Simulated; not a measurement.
**Run report: AlN$_{2}$H$_{5}$ClF, molecular dynamics (part 1 of 4)**

AlN$_{2}$H$_{5}$ClF, computed with RHF/6-31G*.

It belongs to a series of runs on one base structure; here: dynamics from the highest image of the converged band. Figures and captions count atoms from 1; the log counts them from 0 in places.

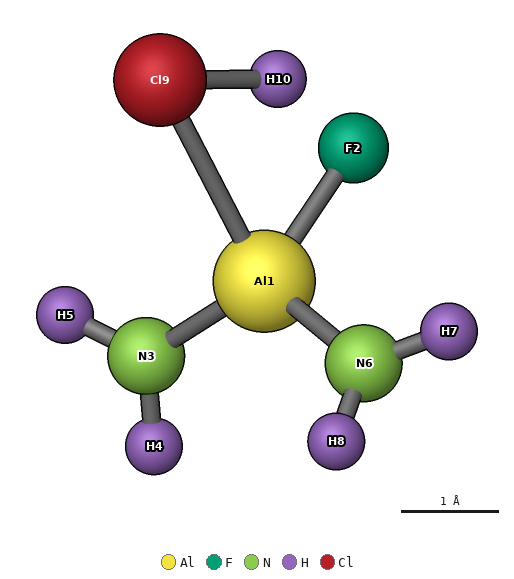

The starting structure (ball-and-stick view, seen at a tilt; atoms are numbered from 1 in the order of the input). Sticks mark near contacts. Bond lengths as drawn: Al–Cl 2.47 Å, Al–F 1.79 Å, Al–N 1.77 Å, Cl–H 1.51 Å and H–N 1.00 Å.

Input:
```yaml
crystal:
  periodic: [false, false, false]
  atoms:
    - { symbol: Al, position_ang: [0.010417, 0.295393, -0.128075] }
    - { symbol: F, position_ang: [-0.131913, 0.083763, 1.641519] }
    - { symbol: "N", position_ang: [1.587331, 0.054235, -0.883902] }
    - { symbol: H, position_ang: [1.78819, -0.694618, -1.512606] }
    - { symbol: H, position_ang: [2.400659, 0.611094, -0.733014] }
    - { symbol: "N", position_ang: [-1.533454, -0.137238, -0.866444] }
    - { symbol: H, position_ang: [-2.378187, -0.315698, -0.366048] }
    - { symbol: H, position_ang: [-1.712709, -0.105081, -1.847619] }
    - { symbol: Cl, position_ang: [0.159305, 2.530923, 0.911204] }
    - { symbol: H, position_ang: [-0.019437, 1.277527, 1.725182] }
basis:
  gaussian: { orbitals: "6-31G*" }
hamiltonian:
  xc: hf
md:
  timestep: 0.5
  n_steps: 200
  ensemble: nve
  temperature: 100.0
  initial_velocities: maxwell_boltzmann
  seed: 7172
```

Launched with:
```bash
dft run input.yaml --threads 1 --pin off --max-ram 2048MiB --backend cpu --events-out ev --progress --plain --runs-dir out
```

Log:
```
Engine: dft, x86_64-unknown-linux-gnu
Functional definition: HF
  exchange = exact_x
  correlation = 0
978 factors; integrals over basis functions are off by at most 7.1e-4 eV
mean field evaluation 1: about -24832.9422 eV, gradient 4.7e1 eV
mean field evaluation 2: about -24832.9904 eV, gradient 4.7e1 eV
mean field evaluation 4: about -24837.2857 eV, gradient 2.7e0 eV
mean field evaluation 8: about -24837.3167 eV, gradient 2.0e-1 eV
mean field -24837.31688270 eV, -912.7545601013 hartree, gradient 3.2e-5 eV, S^2 0.000000; 0 other end points of the search recorded, 0 dependent functions left out
the calculation of the forces begins
reference -24837.31688270 eV, -912.7545601013 hartree; 29, 29 occupied and 64, 64 virtual orbitals, 978 factors
md step     0: t =     0.00 fs  T =   100.0 K  F+E_penalty+E_count = -24837.31688270 eV  E_kin = 0.103408 eV  conserved = -24837.21347471 eV  (33 SCF iters)
these checks for a lower state are left out or cut short: starts, cluster_reference, orbital_swaps, neighbouring_geometries, increment
978 factors; integrals over basis functions are off by at most 7.1e-4 eV
mean field evaluation 16: about -24837.3123 eV, gradient 2.2e-4 eV
mean field -24837.31227925 eV, -912.7543909275 hartree, gradient 2.1e-5 eV, S^2 0.000000; 0 other end points of the search recorded, 0 dependent functions left out
the calculation of the forces begins
reference -24837.31227925 eV, -912.7543909275 hartree; 29, 29 occupied and 64, 64 virtual orbitals, 978 factors
md step     1: t =     0.50 fs  T =    95.7 K  F+E_penalty+E_count = -24837.31227925 eV  E_kin = 0.098915 eV  conserved = -24837.21336435 eV  (34 SCF iters)
[... from here on the SCF iterations and repeated set-up lines of each step are left out, up to the last step ...]
md step     2: t =     1.00 fs  T =    84.6 K  F+E_penalty+E_count = -24837.30054936 eV  E_kin = 0.087528 eV  conserved = -24837.21302109 eV  (34 SCF iters)
md step     3: t =     1.50 fs  T =    72.0 K  F+E_penalty+E_count = -24837.28707147 eV  E_kin = 0.074453 eV  conserved = -24837.21261818 eV  (26 SCF iters)
md step     4: t =     2.00 fs  T =    63.5 K  F+E_penalty+E_count = -24837.27805374 eV  E_kin = 0.065662 eV  conserved = -24837.21239185 eV  (24 SCF iters)
md step     5: t =     2.50 fs  T =    62.4 K  F+E_penalty+E_count = -24837.27696464 eV  E_kin = 0.064487 eV  conserved = -24837.21247756 eV  (25 SCF iters)
md step     6: t =     3.00 fs  T =    67.4 K  F+E_penalty+E_count = -24837.28250943 eV  E_kin = 0.069704 eV  conserved = -24837.21280513 eV  (25 SCF iters)
md step     7: t =     3.50 fs  T =    74.0 K  F+E_penalty+E_count = -24837.28967024 eV  E_kin = 0.076513 eV  conserved = -24837.21315739 eV  (26 SCF iters)
md step     8: t =     4.00 fs  T =    77.0 K  F+E_penalty+E_count = -24837.29296427 eV  E_kin = 0.079632 eV  conserved = -24837.21333189 eV  (26 SCF iters)
md step     9: t =     4.50 fs  T =    73.8 K  F+E_penalty+E_count = -24837.28955720 eV  E_kin = 0.076300 eV  conserved = -24837.21325743 eV  (26 SCF iters)
md step    10: t =     5.00 fs  T =    65.2 K  F+E_penalty+E_count = -24837.28044635 eV  E_kin = 0.067448 eV  conserved = -24837.21299850 eV  (26 SCF iters)
md step    11: t =     5.50 fs  T =    55.0 K  F+E_penalty+E_count = -24837.26954955 eV  E_kin = 0.056860 eV  conserved = -24837.21268936 eV  (26 SCF iters)
md step    12: t =     6.00 fs  T =    47.6 K  F+E_penalty+E_count = -24837.26164501 eV  E_kin = 0.049182 eV  conserved = -24837.21246340 eV  (26 SCF iters)
md step    13: t =     6.50 fs  T =    46.3 K  F+E_penalty+E_count = -24837.26026028 eV  E_kin = 0.047852 eV  conserved = -24837.21240874 eV  (26 SCF iters)
md step    14: t =     7.00 fs  T =    51.9 K  F+E_penalty+E_count = -24837.26625088 eV  E_kin = 0.053702 eV  conserved = -24837.21254890 eV  (26 SCF iters)
md step    15: t =     7.50 fs  T =    62.5 K  F+E_penalty+E_count = -24837.27741743 eV  E_kin = 0.064579 eV  conserved = -24837.21283840 eV  (26 SCF iters)
md step    16: t =     8.00 fs  T =    73.6 K  F+E_penalty+E_count = -24837.28924435 eV  E_kin = 0.076074 eV  conserved = -24837.21316988 eV  (25 SCF iters)
md step    17: t =     8.50 fs  T =    80.5 K  F+E_penalty+E_count = -24837.29662227 eV  E_kin = 0.083222 eV  conserved = -24837.21340003 eV  (34 SCF iters)
md step    18: t =     9.00 fs  T =    80.0 K  F+E_penalty+E_count = -24837.29609812 eV  E_kin = 0.082694 eV  conserved = -24837.21340399 eV  (34 SCF iters)
md step    19: t =     9.50 fs  T =    72.2 K  F+E_penalty+E_count = -24837.28776528 eV  E_kin = 0.074614 eV  conserved = -24837.21315139 eV  (34 SCF iters)
md step    20: t =    10.00 fs  T =    60.8 K  F+E_penalty+E_count = -24837.27563641 eV  E_kin = 0.062877 eV  conserved = -24837.21275961 eV  (25 SCF iters)
md step    21: t =    10.50 fs  T =    51.6 K  F+E_penalty+E_count = -24837.26577710 eV  E_kin = 0.053324 eV  conserved = -24837.21245331 eV  (26 SCF iters)
md step    22: t =    11.00 fs  T =    48.8 K  F+E_penalty+E_count = -24837.26288351 eV  E_kin = 0.050462 eV  conserved = -24837.21242107 eV  (27 SCF iters)
md step    23: t =    11.50 fs  T =    53.0 K  F+E_penalty+E_count = -24837.26746233 eV  E_kin = 0.054791 eV  conserved = -24837.21267166 eV  (35 SCF iters)
md step    24: t =    12.00 fs  T =    60.6 K  F+E_penalty+E_count = -24837.27569452 eV  E_kin = 0.062664 eV  conserved = -24837.21303006 eV  (27 SCF iters)
md step    25: t =    12.50 fs  T =    66.5 K  F+E_penalty+E_count = -24837.28204586 eV  E_kin = 0.068771 eV  conserved = -24837.21327487 eV  (26 SCF iters)
md step    26: t =    13.00 fs  T =    67.1 K  F+E_penalty+E_count = -24837.28263302 eV  E_kin = 0.069350 eV  conserved = -24837.21328288 eV  (26 SCF iters)
md step    27: t =    13.50 fs  T =    62.0 K  F+E_penalty+E_count = -24837.27718182 eV  E_kin = 0.064109 eV  conserved = -24837.21307331 eV  (26 SCF iters)
md step    28: t =    14.00 fs  T =    54.2 K  F+E_penalty+E_count = -24837.26882651 eV  E_kin = 0.056066 eV  conserved = -24837.21276070 eV  (26 SCF iters)
md step    29: t =    14.50 fs  T =    48.3 K  F+E_penalty+E_count = -24837.26238179 eV  E_kin = 0.049899 eV  conserved = -24837.21248315 eV  (26 SCF iters)
md step    30: t =    15.00 fs  T =    48.2 K  F+E_penalty+E_count = -24837.26218130 eV  E_kin = 0.049833 eV  conserved = -24837.21234788 eV  (26 SCF iters)
md step    31: t =    15.50 fs  T =    56.0 K  F+E_penalty+E_count = -24837.27035609 eV  E_kin = 0.057950 eV  conserved = -24837.21240582 eV  (26 SCF iters)
md step    32: t =    16.00 fs  T =    71.0 K  F+E_penalty+E_count = -24837.28602048 eV  E_kin = 0.073381 eV  conserved = -24837.21263989 eV  (33 SCF iters)
md step    33: t =    16.50 fs  T =    89.5 K  F+E_penalty+E_count = -24837.30555055 eV  E_kin = 0.092583 eV  conserved = -24837.21296801 eV  (33 SCF iters)
md step    34: t =    17.00 fs  T =   107.0 K  F+E_penalty+E_count = -24837.32391222 eV  E_kin = 0.110652 eV  conserved = -24837.21325988 eV  (33 SCF iters)
md step    35: t =    17.50 fs  T =   119.3 K  F+E_penalty+E_count = -24837.33672716 eV  E_kin = 0.123347 eV  conserved = -24837.21338016 eV  (34 SCF iters)
md step    36: t =    18.00 fs  T =   124.8 K  F+E_penalty+E_count = -24837.34235602 eV  E_kin = 0.129097 eV  conserved = -24837.21325859 eV  (34 SCF iters)
md step    37: t =    18.50 fs  T =   125.7 K  F+E_penalty+E_count = -24837.34290960 eV  E_kin = 0.129954 eV  conserved = -24837.21295542 eV  (33 SCF iters)
md step    38: t =    19.00 fs  T =   126.3 K  F+E_penalty+E_count = -24837.34324972 eV  E_kin = 0.130593 eV  conserved = -24837.21265641 eV  (33 SCF iters)
md step    39: t =    19.50 fs  T =   131.1 K  F+E_penalty+E_count = -24837.34813398 eV  E_kin = 0.135573 eV  conserved = -24837.21256094 eV  (33 SCF iters)
md step    40: t =    20.00 fs  T =   141.7 K  F+E_penalty+E_count = -24837.35921325 eV  E_kin = 0.146483 eV  conserved = -24837.21273012 eV  (33 SCF iters)
md step    41: t =    20.50 fs  T =   155.8 K  F+E_penalty+E_count = -24837.37409768 eV  E_kin = 0.161060 eV  conserved = -24837.21303730 eV  (33 SCF iters)
md step    42: t =    21.00 fs  T =   169.2 K  F+E_penalty+E_count = -24837.38821058 eV  E_kin = 0.174937 eV  conserved = -24837.21327369 eV  (32 SCF iters)
md step    43: t =    21.50 fs  T =   178.5 K  F+E_penalty+E_count = -24837.39791586 eV  E_kin = 0.184613 eV  conserved = -24837.21330294 eV  (32 SCF iters)
md step    44: t =    22.00 fs  T =   183.3 K  F+E_penalty+E_count = -24837.40263579 eV  E_kin = 0.189502 eV  conserved = -24837.21313402 eV  (32 SCF iters)
md step    45: t =    22.50 fs  T =   185.6 K  F+E_penalty+E_count = -24837.40482424 eV  E_kin = 0.191943 eV  conserved = -24837.21288145 eV  (32 SCF iters)
md step    46: t =    23.00 fs  T =   189.2 K  F+E_penalty+E_count = -24837.40830338 eV  E_kin = 0.195626 eV  conserved = -24837.21267759 eV  (35 SCF iters)
md step    47: t =    23.50 fs  T =   196.9 K  F+E_penalty+E_count = -24837.41623842 eV  E_kin = 0.203630 eV  conserved = -24837.21260852 eV  (33 SCF iters)
md step    48: t =    24.00 fs  T =   209.9 K  F+E_penalty+E_count = -24837.42975751 eV  E_kin = 0.217062 eV  conserved = -24837.21269511 eV  (33 SCF iters)
md step    49: t =    24.50 fs  T =   226.9 K  F+E_penalty+E_count = -24837.44756614 eV  E_kin = 0.234662 eV  conserved = -24837.21290438 eV  (33 SCF iters)
md step    50: t =    25.00 fs  T =   244.9 K  F+E_penalty+E_count = -24837.46644625 eV  E_kin = 0.253283 eV  conserved = -24837.21316334 eV  (33 SCF iters)
md step    51: t =    25.50 fs  T =   260.2 K  F+E_penalty+E_count = -24837.48242929 eV  E_kin = 0.269059 eV  conserved = -24837.21337050 eV  (33 SCF iters)
md step    52: t =    26.00 fs  T =   269.8 K  F+E_penalty+E_count = -24837.49242213 eV  E_kin = 0.279003 eV  conserved = -24837.21341885 eV  (32 SCF iters)
md step    53: t =    26.50 fs  T =   273.3 K  F+E_penalty+E_count = -24837.49586662 eV  E_kin = 0.282621 eV  conserved = -24837.21324524 eV  (33 SCF iters)
md step    54: t =    27.00 fs  T =   273.4 K  F+E_penalty+E_count = -24837.49563617 eV  E_kin = 0.282741 eV  conserved = -24837.21289511 eV  (32 SCF iters)
md step    55: t =    27.50 fs  T =   275.3 K  F+E_penalty+E_count = -24837.49723393 eV  E_kin = 0.284689 eV  conserved = -24837.21254464 eV  (32 SCF iters)
md step    56: t =    28.00 fs  T =   283.9 K  F+E_penalty+E_count = -24837.50604868 eV  E_kin = 0.293625 eV  conserved = -24837.21242321 eV  (32 SCF iters)
md step    57: t =    28.50 fs  T =   301.0 K  F+E_penalty+E_count = -24837.52390634 eV  E_kin = 0.311251 eV  conserved = -24837.21265523 eV  (33 SCF iters)
md step    58: t =    29.00 fs  T =   323.1 K  F+E_penalty+E_count = -24837.54726002 eV  E_kin = 0.334113 eV  conserved = -24837.21314693 eV  (33 SCF iters)
md step    59: t =    29.50 fs  T =   343.3 K  F+E_penalty+E_count = -24837.56865835 eV  E_kin = 0.355032 eV  conserved = -24837.21362635 eV  (33 SCF iters)
md step    60: t =    30.00 fs  T =   355.0 K  F+E_penalty+E_count = -24837.58088050 eV  E_kin = 0.367071 eV  conserved = -24837.21380939 eV  (32 SCF iters)
md step    61: t =    30.50 fs  T =   355.6 K  F+E_penalty+E_count = -24837.58124474 eV  E_kin = 0.367672 eV  conserved = -24837.21357280 eV  (32 SCF iters)
md step    62: t =    31.00 fs  T =   348.5 K  F+E_penalty+E_count = -24837.57345416 eV  E_kin = 0.360418 eV  conserved = -24837.21303645 eV  (34 SCF iters)
md step    63: t =    31.50 fs  T =   341.6 K  F+E_penalty+E_count = -24837.56574299 eV  E_kin = 0.353239 eV  conserved = -24837.21250356 eV  (35 SCF iters)
md step    64: t =    32.00 fs  T =   342.3 K  F+E_penalty+E_count = -24837.56628318 eV  E_kin = 0.354016 eV  conserved = -24837.21226759 eV  (26 SCF iters)
md step    65: t =    32.50 fs  T =   354.2 K  F+E_penalty+E_count = -24837.57873941 eV  E_kin = 0.366319 eV  conserved = -24837.21242077 eV  (26 SCF iters)
md step    66: t =    33.00 fs  T =   375.2 K  F+E_penalty+E_count = -24837.60081566 eV  E_kin = 0.387991 eV  conserved = -24837.21282459 eV  (26 SCF iters)
md step    67: t =    33.50 fs  T =   399.4 K  F+E_penalty+E_count = -24837.62625674 eV  E_kin = 0.413005 eV  conserved = -24837.21325145 eV  (33 SCF iters)
md step    68: t =    34.00 fs  T =   420.5 K  F+E_penalty+E_count = -24837.64832924 eV  E_kin = 0.434804 eV  conserved = -24837.21352555 eV  (35 SCF iters)
md step    69: t =    34.50 fs  T =   434.3 K  F+E_penalty+E_count = -24837.66265494 eV  E_kin = 0.449092 eV  conserved = -24837.21356331 eV  (33 SCF iters)
md step    70: t =    35.00 fs  T =   440.3 K  F+E_penalty+E_count = -24837.66863609 eV  E_kin = 0.455280 eV  conserved = -24837.21335650 eV  (32 SCF iters)
md step    71: t =    35.50 fs  T =   441.6 K  F+E_penalty+E_count = -24837.66958340 eV  E_kin = 0.456609 eV  conserved = -24837.21297480 eV  (33 SCF iters)
md step    72: t =    36.00 fs  T =   443.8 K  F+E_penalty+E_count = -24837.67151791 eV  E_kin = 0.458936 eV  conserved = -24837.21258195 eV  (26 SCF iters)
md step    73: t =    36.50 fs  T =   452.7 K  F+E_penalty+E_count = -24837.68052875 eV  E_kin = 0.468130 eV  conserved = -24837.21239841 eV  (25 SCF iters)
md step    74: t =    37.00 fs  T =   470.8 K  F+E_penalty+E_count = -24837.69938478 eV  E_kin = 0.486807 eV  conserved = -24837.21257739 eV  (26 SCF iters)
md step    75: t =    37.50 fs  T =   495.3 K  F+E_penalty+E_count = -24837.72529001 eV  E_kin = 0.512219 eV  conserved = -24837.21307135 eV  (33 SCF iters)
md step    76: t =    38.00 fs  T =   519.4 K  F+E_penalty+E_count = -24837.75070579 eV  E_kin = 0.537087 eV  conserved = -24837.21361897 eV  (33 SCF iters)
md step    77: t =    38.50 fs  T =   535.2 K  F+E_penalty+E_count = -24837.76736154 eV  E_kin = 0.553470 eV  conserved = -24837.21389202 eV  (33 SCF iters)
md step    78: t =    39.00 fs  T =   539.1 K  F+E_penalty+E_count = -24837.77121385 eV  E_kin = 0.557502 eV  conserved = -24837.21371153 eV  (34 SCF iters)
md step    79: t =    39.50 fs  T =   533.7 K  F+E_penalty+E_count = -24837.76509326 eV  E_kin = 0.551905 eV  conserved = -24837.21318859 eV  (33 SCF iters)
md step    80: t =    40.00 fs  T =   526.4 K  F+E_penalty+E_count = -24837.75697867 eV  E_kin = 0.544314 eV  conserved = -24837.21266455 eV  (26 SCF iters)
md step    81: t =    40.50 fs  T =   524.5 K  F+E_penalty+E_count = -24837.75487047 eV  E_kin = 0.542415 eV  conserved = -24837.21245584 eV  (25 SCF iters)
md step    82: t =    41.00 fs  T =   531.3 K  F+E_penalty+E_count = -24837.76204487 eV  E_kin = 0.549428 eV  conserved = -24837.21261733 eV  (26 SCF iters)
md step    83: t =    41.50 fs  T =   544.6 K  F+E_penalty+E_count = -24837.77611872 eV  E_kin = 0.563157 eV  conserved = -24837.21296155 eV  (34 SCF iters)
md step    84: t =    42.00 fs  T =   559.4 K  F+E_penalty+E_count = -24837.79174726 eV  E_kin = 0.578481 eV  conserved = -24837.21326606 eV  (34 SCF iters)
md step    85: t =    42.50 fs  T =   571.1 K  F+E_penalty+E_count = -24837.80401925 eV  E_kin = 0.590598 eV  conserved = -24837.21342108 eV  (34 SCF iters)
md step    86: t =    43.00 fs  T =   577.2 K  F+E_penalty+E_count = -24837.81032708 eV  E_kin = 0.596912 eV  conserved = -24837.21341514 eV  (33 SCF iters)
md step    87: t =    43.50 fs  T =   577.8 K  F+E_penalty+E_count = -24837.81071045 eV  E_kin = 0.597443 eV  conserved = -24837.21326791 eV  (33 SCF iters)
md step    88: t =    44.00 fs  T =   574.9 K  F+E_penalty+E_count = -24837.80755617 eV  E_kin = 0.594541 eV  conserved = -24837.21301519 eV  (32 SCF iters)
md step    89: t =    44.50 fs  T =   572.7 K  F+E_penalty+E_count = -24837.80491417 eV  E_kin = 0.592170 eV  conserved = -24837.21274436 eV  (32 SCF iters)
md step    90: t =    45.00 fs  T =   574.8 K  F+E_penalty+E_count = -24837.80701384 eV  E_kin = 0.594409 eV  conserved = -24837.21260502 eV  (33 SCF iters)
md step    91: t =    45.50 fs  T =   583.3 K  F+E_penalty+E_count = -24837.81594253 eV  E_kin = 0.603210 eV  conserved = -24837.21273248 eV  (35 SCF iters)
md step    92: t =    46.00 fs  T =   596.3 K  F+E_penalty+E_count = -24837.82969977 eV  E_kin = 0.616587 eV  conserved = -24837.21311327 eV  (33 SCF iters)
md step    93: t =    46.50 fs  T =   608.3 K  F+E_penalty+E_count = -24837.84255109 eV  E_kin = 0.629022 eV  conserved = -24837.21352881 eV  (33 SCF iters)
md step    94: t =    47.00 fs  T =   613.8 K  F+E_penalty+E_count = -24837.84835610 eV  E_kin = 0.634667 eV  conserved = -24837.21368928 eV  (34 SCF iters)
md step    95: t =    47.50 fs  T =   610.5 K  F+E_penalty+E_count = -24837.84483449 eV  E_kin = 0.631356 eV  conserved = -24837.21347825 eV  (34 SCF iters)
md step    96: t =    48.00 fs  T =   601.6 K  F+E_penalty+E_count = -24837.83520003 eV  E_kin = 0.622120 eV  conserved = -24837.21307975 eV  (34 SCF iters)
md step    97: t =    48.50 fs  T =   592.4 K  F+E_penalty+E_count = -24837.82542626 eV  E_kin = 0.612612 eV  conserved = -24837.21281425 eV  (26 SCF iters)
md step    98: t =    49.00 fs  T =   586.7 K  F+E_penalty+E_count = -24837.81956169 eV  E_kin = 0.606731 eV  conserved = -24837.21283093 eV  (26 SCF iters)
md step    99: t =    49.50 fs  T =   584.5 K  F+E_penalty+E_count = -24837.81747732 eV  E_kin = 0.604470 eV  conserved = -24837.21300702 eV  (34 SCF iters)
md step   100: t =    50.00 fs  T =   583.5 K  F+E_penalty+E_count = -24837.81653565 eV  E_kin = 0.603398 eV  conserved = -24837.21313804 eV  (34 SCF iters)
md step   101: t =    50.50 fs  T =   581.6 K  F+E_penalty+E_count = -24837.81458117 eV  E_kin = 0.601436 eV  conserved = -24837.21314472 eV  (34 SCF iters)
md step   102: t =    51.00 fs  T =   578.5 K  F+E_penalty+E_count = -24837.81127363 eV  E_kin = 0.598193 eV  conserved = -24837.21308079 eV  (33 SCF iters)
md step   103: t =    51.50 fs  T =   574.8 K  F+E_penalty+E_count = -24837.80743406 eV  E_kin = 0.594407 eV  conserved = -24837.21302701 eV  (34 SCF iters)
md step   104: t =    52.00 fs  T =   571.4 K  F+E_penalty+E_count = -24837.80388028 eV  E_kin = 0.590871 eV  conserved = -24837.21300962 eV  (33 SCF iters)
md step   105: t =    52.50 fs  T =   568.6 K  F+E_penalty+E_count = -24837.80097049 eV  E_kin = 0.587966 eV  conserved = -24837.21300409 eV  (32 SCF iters)
```

Cost: the run behind this (10 atoms in its input) took 7.3 min of wall time on one thread of Intel Xeon Platinum 8488C (Sapphire Rapids), with a peak memory of 0.19 GiB. The host was shared with other jobs. The program was a development build.
